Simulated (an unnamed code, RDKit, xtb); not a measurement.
# Isomers of C3H9BClP, a sample narrowed down

Which of a sample of isomers of C3H9BClP is the most stable in the gas at 298.15 K, and what are its properties? The sample is small against all isomers, and the most stable one of this formula need not be in it.

The funnel: GFN2-xTB relaxations, single points with a density functional, relaxations at r2SCAN-D4/def2-SVP, harmonic vibrations (at GFN2-xTB), and a last energy at a higher level. All values are calculated.

**1. Possible bonding patterns**

Isomers were taken from a list of plausible structures; this is a sample, not all of them. That gives 4 candidates.

```tsv
label	SMILES	spin
c067	C=CC[B@@H-]([P@H3+])Cl	singlet
c235	C=C(C)[B@@H-]([P@H3+])Cl	singlet
c319	C=C[B@@H-]([P@@H3+])CCl	singlet
c945	C=C[C@@H](Cl)[BH2-][P@H3+]	singlet
```

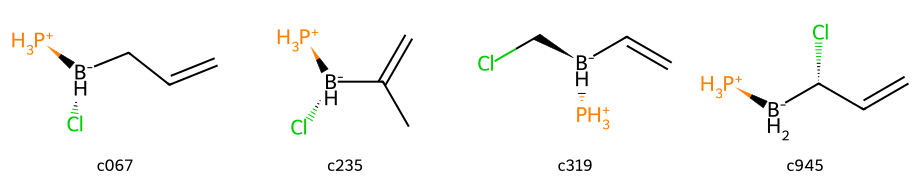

Structural formulas of the candidates.

Candidates are built by distance geometry, with a force field where one applies, in up to four conformers (letters a to d).

**2. First filter: tight binding**

All 15 starts are relaxed the same way. One of them, c067d (taken from a list of plausible isomers, embedded by distance geometry and UFF), in full:

The input, start.xyz:

```xyz
15
c067d
C     -0.359177    -1.531367     0.396948
C      0.340345    -0.493574    -0.112375
C     -0.307731     0.918619    -0.413692
B     -1.056377     0.952570    -1.780484
Cl    -2.500683    -0.212864    -1.865046
P      0.114721     0.590250    -3.244189
H      0.139553    -2.434185     0.515047
H     -1.408064    -1.409666     0.566720
H      1.435766    -0.560123    -0.347000
H     -1.016613     1.078096     0.436079
H      0.464547     1.638217    -0.397006
H     -1.447152     2.097259    -1.989868
H     -0.476175     0.941140    -4.476917
H      0.399018    -0.799574    -3.266751
H      1.271234     1.288507    -3.034139
```

Command:

```bash
$ xtb start.xyz --gfn 2 --opt
```

The program printed (excerpt; [...] marks lines left out):

```text
* xtb version 6.7.1
[...]
          :  # basis functions                  45          :
[...]
          :  # electrons                        36          :
[...]
          :  Hamiltonian                  GFN2-xTB          :
[...]
          :  net charge                          0          :
          :  unpaired electrons                  0          :
[...]
   *** convergence criteria satisfied after 16 iterations ***
[...]
   *** GEOMETRY OPTIMIZATION CONVERGED AFTER 20 ITERATIONS ***
[...]
   *** convergence criteria satisfied after 3 iterations ***
[...]
         ::                     SUMMARY                     ::
         :::::::::::::::::::::::::::::::::::::::::::::::::::::
         :: total energy             -19.302138249411 Eh    ::
         :: gradient norm              0.000569398774 Eh/a0 ::
         :: HOMO-LUMO gap              4.582019698260 eV    ::
         ::.................................................::
         :: SCC energy               -19.515510145060 Eh    ::
         :: -> isotropic ES            0.042978611514 Eh    ::
         :: -> anisotropic ES          0.003507679105 Eh    ::
         :: -> anisotropic XC          0.007543404611 Eh    ::
         :: -> dispersion             -0.011881466798 Eh    ::
         :: repulsion energy           0.213371895649 Eh    ::
         :: add. restraining           0.000000000000 Eh    ::
         :: total charge               0.000000000000 e     ::
         :::::::::::::::::::::::::::::::::::::::::::::::::::::
[...]
        18        2.0000           -0.3819361             -10.3930 (HOMO)
        19                         -0.2135500              -5.8110 (LUMO)
[...]
     #   Z          covCN         q      C6AA      α(0)
     1   6          2.836    -0.096    30.399     9.035
     2   6          2.890    -0.021    28.538     8.758
     3   6          3.738    -0.138    23.249     6.880
     4   5          3.589     0.279    17.590     6.891
     5  17          1.404    -0.330   109.816    16.033
     6  15          4.492     0.018   159.428    22.681
     7   1          0.926     0.026     2.638     2.540
     8   1          0.926     0.041     2.431     2.438
     9   1          0.924     0.021     2.718     2.578
    10   1          0.924     0.048     2.349     2.397
    11   1          0.924     0.031     2.578     2.511
    12   1          0.935    -0.085     5.072     3.521
    13   1          0.978     0.076     2.011     2.216
    14   1          0.978     0.082     1.955     2.185
[...]
     #   Z sym  total        # sym  WBO       # sym  WBO       # sym  WBO
 ---------------------------------------------------------------------------
     1   6      3.991 --     2      1.953     7      0.977     8      0.974
     2   6      3.991 --     1      1.953     3      1.038     9      0.941
     3   6      3.984 --     2      1.038    10      0.968    11      0.961
                             4      0.932
     4   5      3.446 --     3      0.932    12      0.928     5      0.726
                             6      0.717
     5  17      1.068 --     4      0.726     6      0.289
     6  15      3.941 --    13      0.934    14      0.932    15      0.910
                             4      0.717     5      0.289
     7   1      0.999 --     1      0.977
     8   1      0.998 --     1      0.974
     9   1      1.000 --     2      0.941
    10   1      0.998 --     3      0.968
[...]
molecular dipole:
                 x           y           z       tot (Debye)
 q only:        1.280       0.254      -0.578
   full:        1.441       0.087      -0.679       4.056
molecular quadrupole (traceless):
[...]
          | TOTAL ENERGY              -19.302138249411 Eh   |
          | GRADIENT NORM               0.000569398774 Eh/α |
          | HOMO-LUMO GAP               4.582019698260 eV   |
           -------------------------------------------------
[...]
```

**3. What the search left**

15 of the 15 relaxations converged; 1 ended on a minimum already found. 14 distinct structures remain:

```tsv
label	start	SMILES after	spin	energy (kcal/mol)
c235c	drawn	C=C(C)[B@@H-]([P@H3+])Cl	singlet	0.0
c235b	drawn	C=C(C)[B@@H-]([P@H3+])Cl	singlet	0.6
c235a	drawn	C=C(C)[B@@H-]([P@H3+])Cl	singlet	1.2
c067d	drawn	C=CC[B@@H-]([P@H3+])Cl	singlet	2.1
c067a	drawn	C=CC[B@@H-]([P@H3+])Cl	singlet	2.6
c067c	drawn	C=CC[B@@H-]([P@H3+])Cl	singlet	4.0
c945b	drawn	C=C[C@@H](Cl)[BH2-][P@H3+]	singlet	17.0
c945d	drawn	C=C[C@@H](Cl)[BH2-][P@H3+]	singlet	17.2
c945a	drawn	C=C[C@@H](Cl)[BH2-][P@H3+]	singlet	21.8
c945c	drawn	C=C[C@@H](Cl)[BH2-][P@H3+]	singlet	23.1
c319c	drawn	C=C[B@@H-]([P@@H3+])CCl	singlet	27.7
c319b	drawn	C=C[B@@H-]([P@@H3+])CCl	singlet	27.9
c319d	drawn	C=C[B@@H-]([P@@H3+])CCl	singlet	27.9
c319a	drawn	C=C[B@@H-]([P@@H3+])CCl	singlet	34.4
```

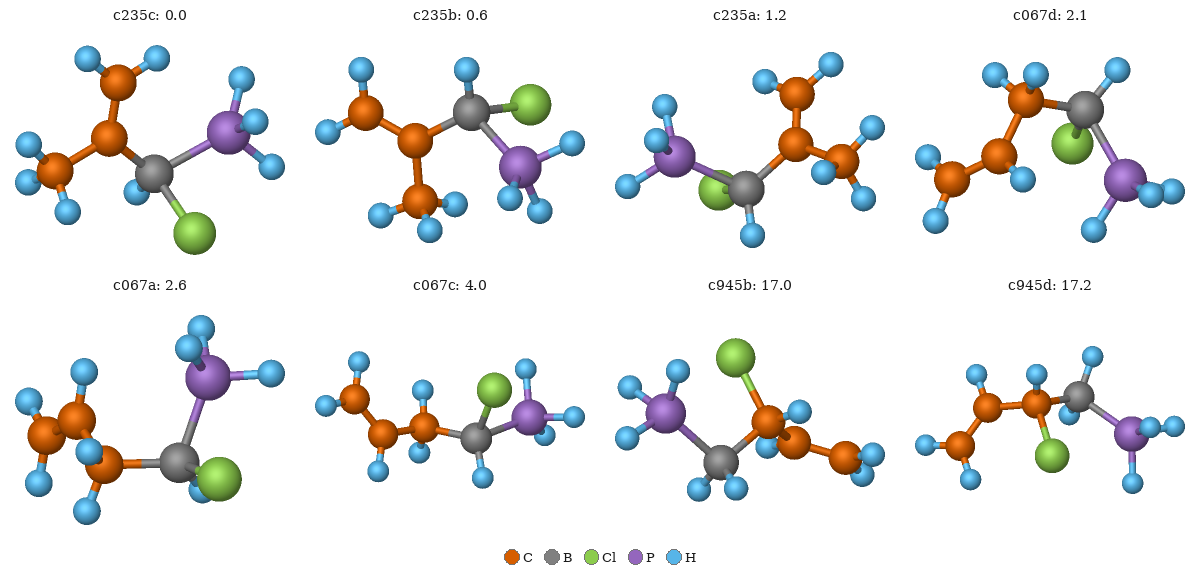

The 8 lowest minima that did not fall apart, with their GFN2-xTB energies in kcal/mol.

**4. Screening with a density functional**

A choice of the minima (the low ones first, few conformers of a pattern, up to a cap) and the lowest that fell apart get a single point at r2SCAN-D4/def2-SVP on the tight-binding geometry, and one at HF/STO-3G for comparison. The lowest singlets are also tried as triplets at the same geometry (label ending in t). Within 30 kcal/mol but not screened, among others: c235a, c067c, c945a, c945c, c319d. The first, c235c:

The input, input.yaml:

```yaml
basis:
  gaussian: {orbitals: def2-SVP}
crystal:
  periodic: [false, false, false]
  atoms:
    - symbol: C
      position_ang: [0.460574, -0.034304, 0.203303]
    - symbol: C
      position_ang: [-0.853632, 0.150447, 0.212446]
    - symbol: C
      position_ang: [-1.450734, 1.385410, -0.398218]
    - symbol: B
      position_ang: [-1.872225, -0.892319, 0.858549]
    - symbol: Cl
      position_ang: [-2.648713, -0.238783, 2.451175]
    - symbol: P
      position_ang: [-0.956214, -2.223783, 1.921084]
    - symbol: H
      position_ang: [1.147640, 0.671167, -0.238489]
    - symbol: H
      position_ang: [0.911876, -0.923942, 0.631158]
    - symbol: H
      position_ang: [-2.084899, 1.110006, -1.240271]
    - symbol: H
      position_ang: [-2.080497, 1.890179, 0.332882]
    - symbol: H
      position_ang: [-0.682645, 2.074518, -0.743155]
    - symbol: H
      position_ang: [-2.699607, -1.366869, 0.158506]
    - symbol: H
      position_ang: [-0.085298, -3.242937, 1.524016]
    - symbol: H
      position_ang: [-1.816663, -2.985957, 2.678042]
    - symbol: H
      position_ang: [-0.195134, -1.672706, 2.921392]
hamiltonian: {xc: {name: r2SCAN}, dispersion: d4}
scf: {lower_state_search: "off"}
```

Command:

```bash
$ dft run input.yaml --threads 4 --pin off --max-ram 7830MiB --events-out events.jsonl --progress --plain --runs-dir runs
```

The program printed (excerpt; [...] marks lines left out):

```text
Warning: RAYON_NUM_THREADS=4 ignored (pool sized by the plan → 4); use --threads N
Functional definition: r2SCAN
  name "r2SCAN"
[...]
1552 factors; their error is unknown
[...]
mean field -25731.94165456 eV, -945.6314140686 hartree, gradient 8.3e-6 eV, S^2 0.000000; 0 other end points of the search recorded, 0 dependent functions left out
reference -25731.94166545 eV, -945.6314144689 hartree; 32, 32 occupied and 105, 105 virtual orbitals, 1552 factors
Total energy: -25732.05112543 eV, -945.6354370487 hartree
Checks for a lower state left out: stability, starts, cluster_reference, orbital_swaps, neighbouring_geometries, increment
```

It took 1.6 s on 4 threads of Arm Neoverse V1, shared host; peak memory 0.19 GiB.

Relative energies in kcal/mol, each column from its lowest structure that stays in one piece:

```tsv
label	SMILES	spin	GFN2-xTB	HF/STO-3G	r2SCAN-D4/def2-SVP
c235c	C=C(C)[B@@H-]([P@H3+])Cl	singlet	0.0	0.0	0.0
c235b	C=C(C)[B@@H-]([P@H3+])Cl	singlet	0.6	0.8	0.9
c067a	C=CC[B@@H-]([P@H3+])Cl	singlet	2.6	2.9	2.6
c067d	C=CC[B@@H-]([P@H3+])Cl	singlet	2.1	4.8	2.6
c319c	C=C[B@@H-]([P@@H3+])CCl	singlet	27.7	27.4	29.1
c319b	C=C[B@@H-]([P@@H3+])CCl	singlet	27.9	27.6	29.5
c945b	C=C[C@@H](Cl)[BH2-][P@H3+]	singlet	17.0	30.9	32.0
c945d	C=C[C@@H](Cl)[BH2-][P@H3+]	singlet	17.2	33.5	32.9
c235ct	C=C(C)[B@@H-]([P@H3+])Cl	triplet	–	–	96.2
c067at	C=CC[B@@H-]([P@H3+])Cl	triplet	–	–	99.0
```

Measured from c235c, GFN2-xTB misplaces c945d by 16 kcal/mol against r2SCAN-D4/def2-SVP, so minima dropped on its energies alone could hide the lowest isomer.

**5. Third filter: density-functional geometries**

3 candidates are relaxed at r2SCAN-D4/def2-SVP (chosen among the lowest in one piece, one conformer a pattern). The first, c235c:

The input, input.yaml:

```yaml
crystal:
  periodic: [false, false, false]
  atoms:
    - {symbol: C, position_ang: [0.460574, -0.034304, 0.203303]}
    - {symbol: C, position_ang: [-0.853632, 0.150447, 0.212446]}
    - {symbol: C, position_ang: [-1.450734, 1.385410, -0.398218]}
    - {symbol: B, position_ang: [-1.872225, -0.892319, 0.858549]}
    - {symbol: Cl, position_ang: [-2.648713, -0.238783, 2.451175]}
    - {symbol: P, position_ang: [-0.956214, -2.223783, 1.921084]}
    - {symbol: H, position_ang: [1.147640, 0.671167, -0.238489]}
    - {symbol: H, position_ang: [0.911876, -0.923942, 0.631158]}
    - {symbol: H, position_ang: [-2.084899, 1.110006, -1.240271]}
    - {symbol: H, position_ang: [-2.080497, 1.890179, 0.332882]}
    - {symbol: H, position_ang: [-0.682645, 2.074518, -0.743155]}
    - {symbol: H, position_ang: [-2.699607, -1.366869, 0.158506]}
    - {symbol: H, position_ang: [-0.085298, -3.242937, 1.524016]}
    - {symbol: H, position_ang: [-1.816663, -2.985957, 2.678042]}
    - {symbol: H, position_ang: [-0.195134, -1.672706, 2.921392]}
basis:
  gaussian: {orbitals: def2-SVP}
total_charge: 0
hamiltonian: {xc: {name: r2SCAN}, dispersion: d4}
scf: {lower_state_search: off}
relax: {f_tol: 0.006}
```

Command:

```bash
$ dft run input.yaml --threads 4 --pin off --max-ram 7830MiB --events-out events.jsonl --progress --plain --runs-dir runs
```

The program printed (excerpt; [...] marks lines left out):

```text
Warning: RAYON_NUM_THREADS=4 ignored (pool sized by the plan → 4); use --threads N
[...]
[... 2 set-up lines as earlier in the session ...]
[...]
1552 factors; their error is unknown
[...]
mean field -25731.94165375 eV, -945.6314140388 hartree, gradient 7.9e-6 eV, S^2 0.000000; 0 other end points of the search recorded, 0 dependent functions left out
[...]
reference -25731.94166464 eV, -945.6314144390 hartree; 32, 32 occupied and 105, 105 virtual orbitals, 1552 factors
relax step   1: F+E_penalty+E_count = -25732.05111372 eV  Δ(F+E_penalty+E_count) = +0.000e0 eV  max|allowed force component| = 9.039e-1 eV/Å  Δτ_max = 0.0000 Å  (18 SCF iters, accepted)
[...]
relax step   4: F+E_penalty+E_count = -25732.29549615 eV  Δ(F+E_penalty+E_count) = -5.722e-3 eV  max|allowed force component| = 2.500e-1 eV/Å  Δτ_max = 0.0748 Å  (20 SCF iters, accepted)
[...]
Atom 6 at     1.172461     0.685511    -0.292524 Å, force    -0.002129    -0.003953    -0.004512 eV/Å
Atom 7 at     0.999733    -0.862645     0.711539 Å, force    -0.001398     0.001863     0.000169 eV/Å
Atom 8 at    -2.184615     1.041901    -1.174680 Å, force     0.001349    -0.001456    -0.000266 eV/Å
Atom 9 at    -2.031318     1.957363     0.324216 Å, force    -0.001364     0.000997    -0.000369 eV/Å
Atom 10 at    -0.710914     2.017720    -0.885629 Å, force     0.000078     0.000427     0.000398 eV/Å
Atom 11 at    -2.610782    -1.422938     0.210552 Å, force     0.000169     0.001113    -0.000242 eV/Å
Atom 12 at    -0.124818    -3.208387     1.315721 Å, force    -0.000409    -0.000367     0.000821 eV/Å
Atom 13 at    -1.853974    -3.101025     2.647535 Å, force     0.000712     0.001288    -0.000567 eV/Å
Atom 14 at    -0.108229    -1.840876     3.029155 Å, force    -0.001054    -0.000743    -0.000312 eV/Å
Dipole moment:     0.475389    -0.747977     0.188059 e Å
Checks for a lower state left out: stability, starts, cluster_reference, orbital_swaps, neighbouring_geometries, increment
```

Wall time 26 s (4 threads of Arm Neoverse V1, shared host); peak memory 0.2 GiB.

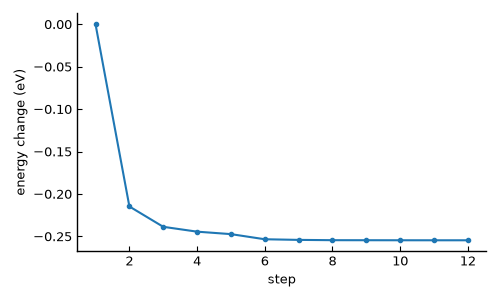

Energy along the run, all evaluated steps.

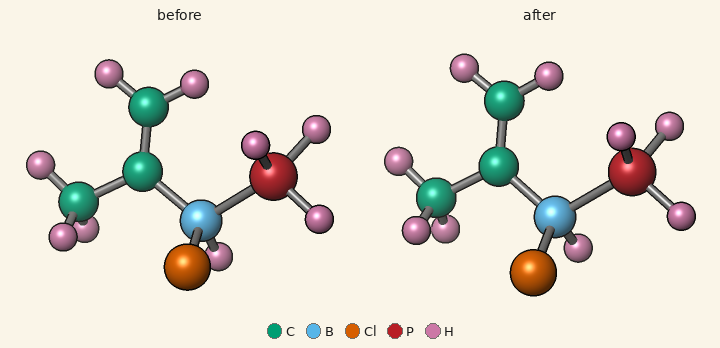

Before and after, at one scale.

After the run. Bond lengths: C1–C2 1.346 Å, C2–C3 1.506 Å, C2–B4 1.593 Å, B4–Cl5 1.886 Å, B4–P6 1.983 Å, C1–H7 1.098 Å, C1–H8 1.099 Å, C3–H9 1.104 Å, C3–H10 1.103 Å, C3–H11 1.101 Å, B4–H12 1.221 Å, P6–H13 1.420 Å, P6–H14 1.413 Å, P6–H15 1.415 Å. Some angles: C1–C2–C3 120.5°, C1–C2–B4 125.0°, C3–C2–B4 114.5°, C2–B4–Cl5 114.0°, C2–B4–P6 111.7°, Cl5–B4–P6 99.6°, C2–C1–H7 122.1°, C2–C1–H8 122.8°, C2–C3–H9 110.6°, C2–C3–H10 110.2°.

**6. The relaxed candidates**

```tsv
label	spin	r2SCAN-D4/def2-SVP (kcal/mol)	r2SCAN-D4/def2-SVP, relaxed (kcal/mol)	time
c235c	singlet	0.0	0.0	26 s
c067a	singlet	2.6	2.3	39 s
c319c	singlet	29.1	27.0	29 s
```

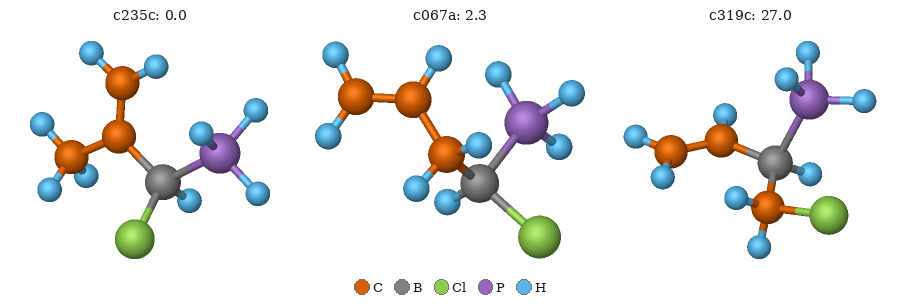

The relaxed structures, with energies at r2SCAN-D4/def2-SVP in kcal/mol.

**7. Are they minima? Harmonic frequencies**

The lowest few in one piece go on as finalists. In this search the thermal terms come from GFN2-xTB at its own nearest minimum. The first, c235c:

The input, start.xyz:

```xyz
15
c235c
C      0.502086    -0.010773     0.227818
C     -0.831201     0.171825     0.263917
C     -1.458336     1.364465    -0.408381
B     -1.868714    -0.813331     0.964439
Cl    -2.848287    -0.024219     2.369777
P     -0.949264    -2.254465     1.968965
H      1.172461     0.685511    -0.292524
H      0.999733    -0.862645     0.711539
H     -2.184615     1.041901    -1.174680
H     -2.031318     1.957363     0.324216
H     -0.710914     2.017720    -0.885629
H     -2.610782    -1.422938     0.210552
H     -0.124818    -3.208387     1.315721
H     -1.853974    -3.101025     2.647535
H     -0.108229    -1.840876     3.029155
```

Command:

```bash
$ xtb start.xyz --gfn 2 --ohess tight
```

The program printed (excerpt; [...] marks lines left out):

```text
* xtb version 6.7.1
[...]
          :  # basis functions                  45          :
[...]
          :  # electrons                        36          :
[...]
          :  Hamiltonian                  GFN2-xTB          :
[...]
          :  net charge                          0          :
          :  unpaired electrons                  0          :
[...]
   *** convergence criteria satisfied after 15 iterations ***
[...]
   *** GEOMETRY OPTIMIZATION CONVERGED AFTER 13 ITERATIONS ***
[...]
   *** convergence criteria satisfied after 3 iterations ***
[...]
         ::                     SUMMARY                     ::
         :::::::::::::::::::::::::::::::::::::::::::::::::::::
         :: total energy             -19.305553147400 Eh    ::
         :: gradient norm              0.000163066155 Eh/a0 ::
         :: HOMO-LUMO gap              4.787600162921 eV    ::
         ::.................................................::
         :: SCC energy               -19.518303237280 Eh    ::
         :: -> isotropic ES            0.042823888565 Eh    ::
         :: -> anisotropic ES          0.004225894853 Eh    ::
         :: -> anisotropic XC          0.007022775491 Eh    ::
         :: -> dispersion             -0.011637585888 Eh    ::
         :: repulsion energy           0.212750089880 Eh    ::
         :: add. restraining           0.000000000000 Eh    ::
         :: total charge              -0.000000000000 e     ::
         :::::::::::::::::::::::::::::::::::::::::::::::::::::
[...]
        18        2.0000           -0.3859548             -10.5024 (HOMO)
        19                         -0.2100138              -5.7148 (LUMO)
[...]
molecular dipole:
                 x           y           z       tot (Debye)
 q only:        0.775      -1.035      -0.186
   full:        0.922      -1.129      -0.038       3.706
molecular quadrupole (traceless):
[...]
          | TOTAL ENERGY              -19.305553147405 Eh   |
          | TOTAL ENTHALPY            -19.185611442467 Eh   |
          | TOTAL FREE ENERGY         -19.229242226743 Eh   |
          | GRADIENT NORM               0.000163247266 Eh/α |
[...]
```

**8. Zero-point energy and free-energy terms**

As xtb prints them, at 298.15 K, with its own treatment of low modes:

```tsv
label	SMILES	spin	lowest mode (cm⁻¹)	zero-point (kcal/mol)	G − E (kcal/mol)
c235c	C=C(C)[B@@H-]([P@H3+])Cl	singlet	49	69.0	47.9
c067a	C=CC[B@@H-]([P@H3+])Cl	singlet	41	69.0	47.7
c319c	C=C[B@@H-]([P@@H3+])CCl	singlet	57	68.6	47.3
```

**9. Energies at the top level**

Single points at CCSD(T)/def2-SVP + MP2/def2-TZVPP - MP2/def2-SVP on the refined geometries decide the order.

c235c, CCSD(T)/def2-SVP:

The input, input.yaml:

```yaml
crystal:
  periodic: [false, false, false]
  atoms:
    - {symbol: C, position_ang: [0.502086, -0.010773, 0.227818]}
    - {symbol: C, position_ang: [-0.831201, 0.171825, 0.263917]}
    - {symbol: C, position_ang: [-1.458336, 1.364465, -0.408381]}
    - {symbol: B, position_ang: [-1.868714, -0.813331, 0.964439]}
    - {symbol: Cl, position_ang: [-2.848287, -0.024219, 2.369777]}
    - {symbol: P, position_ang: [-0.949264, -2.254465, 1.968965]}
    - {symbol: H, position_ang: [1.172461, 0.685511, -0.292524]}
    - {symbol: H, position_ang: [0.999733, -0.862645, 0.711539]}
    - {symbol: H, position_ang: [-2.184615, 1.041901, -1.174680]}
    - {symbol: H, position_ang: [-2.031318, 1.957363, 0.324216]}
    - {symbol: H, position_ang: [-0.710914, 2.017720, -0.885629]}
    - {symbol: H, position_ang: [-2.610782, -1.422938, 0.210552]}
    - {symbol: H, position_ang: [-0.124818, -3.208387, 1.315721]}
    - {symbol: H, position_ang: [-1.853974, -3.101025, 2.647535]}
    - {symbol: H, position_ang: [-0.108229, -1.840876, 3.029155]}
basis:
  gaussian: {orbitals: def2-SVP}
correlation: {method: ccsd_t, frozen_orbitals: {C: 1, Cl: 5, H: 0, P: 5, B: 1}}
```

Command:

```bash
$ dft run input.yaml --threads 4 --pin off --max-ram 7830MiB --events-out events.jsonl --progress --plain --runs-dir runs
```

The program printed (excerpt; [...] marks lines left out):

```text
Warning: RAYON_NUM_THREADS=4 ignored (pool sized by the plan → 4); use --threads N
Functional definition: HF
  name "HF"
[...]
1371 factors; integrals over basis functions are off by at most 1.4e-3 eV
[...]
mean field -25671.63750385 eV, -943.4152774055 hartree, gradient 8.2e-6 eV, S^2 0.000000; 0 other end points of the search recorded, 0 dependent functions left out
14 core orbitals not correlated: weight in the atoms' cores, before any rotation towards them, 1.000 or more for the frozen orbitals, at most 0.000 for the correlated occupied ones
reference -25671.63750385 eV, -943.4152774055 hartree; 18, 18 occupied and 105, 105 virtual orbitals, 1371 factors
second order -21.11036454 eV of doubles, -0.00000000 eV of singles
cycle   1  -22.50903516 eV  change    -1.4e0 eV  update   1.1e-1
[...]
cycle   9  -23.25876954 eV  change    2.4e-6 eV  update   1.6e-5
perturbative correction -0.75740507 eV, -0.0278341230 hartree
Total energy: -25695.65367846 eV, -944.2978555439 hartree
```

It took 17 s on 4 threads of Arm Neoverse V1, shared host; peak memory 0.97 GiB.

(Part 1 of 2 ends here.)
